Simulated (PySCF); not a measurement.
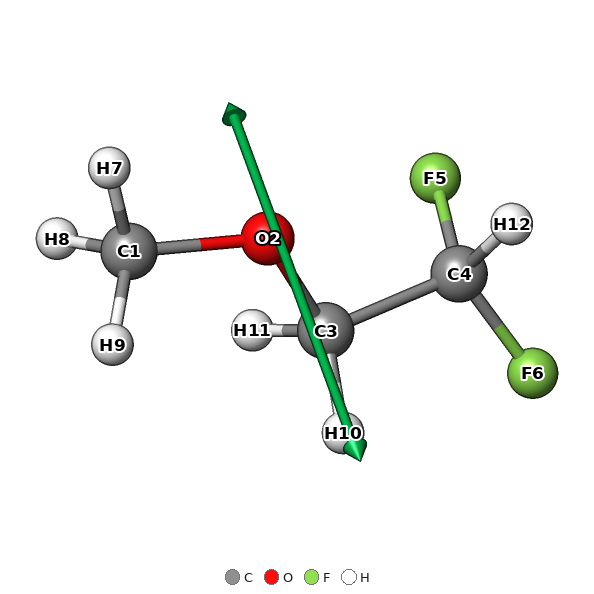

The double arrow shows the direction of the transition dipole to excited singlet state 1 (its length means nothing). Geometry: a frame of a GFN2-xTB molecular-dynamics simulation, not a minimum. Method: TDDFT PBE0/def2-SVPD, vertical, gas phase, core orbitals frozen in the response (PySCF 2.14.0).

Question: How is the transition polarised?

Answer: Nearly parallel to the C4–F5 bond.

Question: Give its energy, strength and character.

Answer: 7.26 eV (171 nm), oscillator strength 0.022, mainly HOMO → LUMO (weight 0.93); transition dipole 0.89 D.

Timing: the TDDFT PBE0/def2-SVPD run behind this (12 atoms in its input) took 28 s (wall time) on one thread of Arm Neoverse N1, with a peak memory of 0.73 GiB. The host was shared, so the time is rough.
